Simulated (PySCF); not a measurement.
| atom | x (Å) | y (Å) | z (Å) |
| --- | --- | --- | --- |
| C | 4.6884 | 0.5116 | -0.5995 |
| C | 3.9215 | -0.5422 | -0.8122 |
| O | 2.5933 | -0.6042 | -0.6558 |
| Si | 1.5214 | 0.5458 | -0.1761 |
| C | -0.0858 | -0.4643 | -0.2665 |
| C | -1.0943 | 0.5189 | 0.2198 |
| O | -0.7334 | 1.6665 | 0.4577 |
| N | -2.3731 | 0.1242 | 0.3831 |
| C | -2.8147 | -1.2304 | 0.1532 |
| C | -3.3497 | 1.0471 | 0.9160 |
| H | 4.2724 | 1.4442 | -0.2659 |
| H | 5.7494 | 0.4612 | -0.7540 |
| H | 4.3328 | -1.4881 | -1.1492 |
| H | 1.5319 | 1.6527 | -1.1269 |
| H | 1.8259 | 0.9574 | 1.1910 |
| H | -0.3217 | -0.7776 | -1.2830 |
| H | -0.0779 | -1.3599 | 0.3525 |
| H | -2.3832 | -1.6286 | -0.7644 |
| H | -3.8990 | -1.2341 | 0.0553 |
| H | -2.5387 | -1.8884 | 0.9838 |
| H | -4.1548 | 1.2081 | 0.1956 |
| H | -3.7717 | 0.6622 | 1.8471 |
| H | -2.8437 | 1.9910 | 1.1086 |

Geometry: GFN2-xTB.

Level of theory: PySCF, PBE0/pcSseg-1, SCF density, gas phase, non-relativistic.

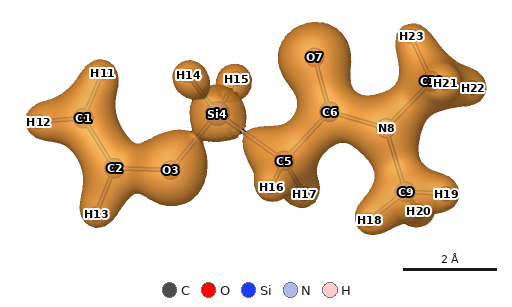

C6H13NO2Si. Isosurface of the electron density at 0.8 e/Å³ (orange), seen at a tilt.

Q: What does this surface tell about the bonding?

A: At this value the surface falls into two separate pieces. It bridges the sampled C–O (1.23 Å), C–C (1.32 Å), C–N (1.35 Å) and Si–O (1.64 Å) contacts, where the density stays above the isovalue. On the grid the lowest density along these lines, outside the cores, is 2.8 e/Å³ (C–O, 1.23 Å), 2.4 e/Å³ (C–C, 1.32 Å), 2.2 e/Å³ (C–N, 1.35 Å) and 0.94 e/Å³ (Si–O, 1.64 Å).

Time and hardware: the PBE0/pcSseg-1 NMR shielding run behind this (23 atoms in its input) took 2.1 min of wall time on one thread of Arm Neoverse N1, with a peak memory of 1.1 GiB. The host was shared, so the time is rough.
